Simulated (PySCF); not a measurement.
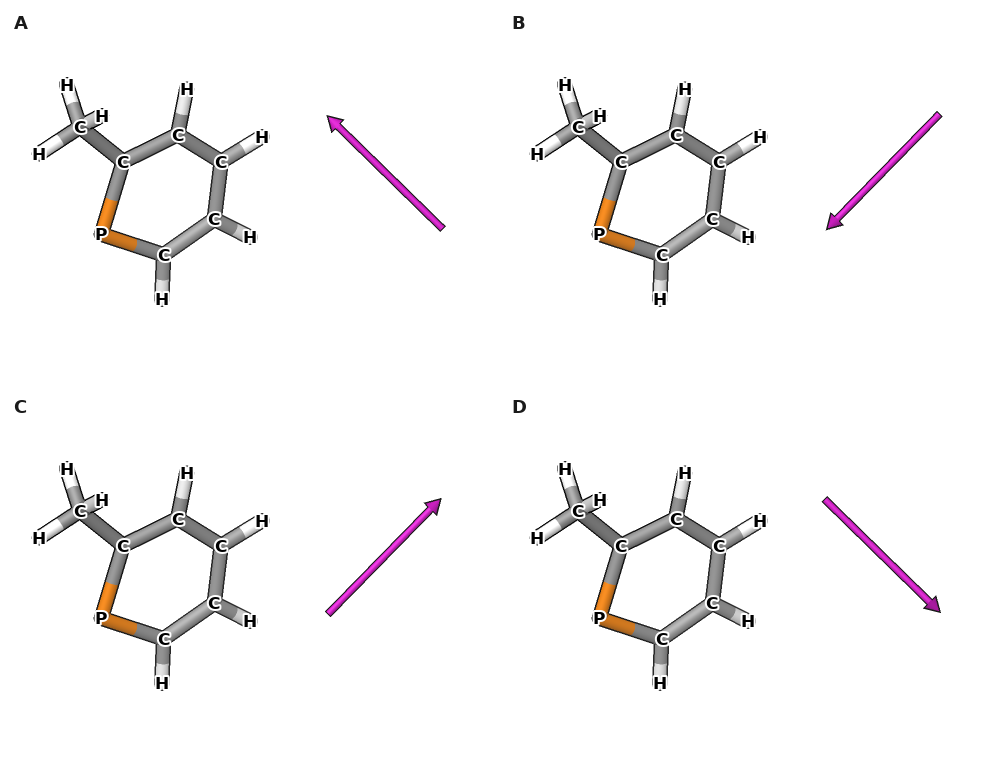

The same molecule four times, each with an arrow. The computed structure is the end point of a GFN2-xTB optimisation. No frequency run is at hand to confirm it as a minimum. Level of theory: PBE0/pcSseg-1, gas phase (PySCF 2.14.0).

> Which arrow points along the dipole moment, from the negative to the positive end?

C. The dipole moment is 1.63 D.

The geometry is semi-empirical. Around P such bond lengths and angles can be off by a tenth of an ångström or more and by several degrees, and values that hang on the shape move with them.

Timing: the PBE0/pcSseg-1 NMR shielding run behind this (14 atoms in its input) needed 20 s of wall time on one thread of Arm Neoverse V2, with a peak memory of 0.73 GiB. The host was shared with other jobs.
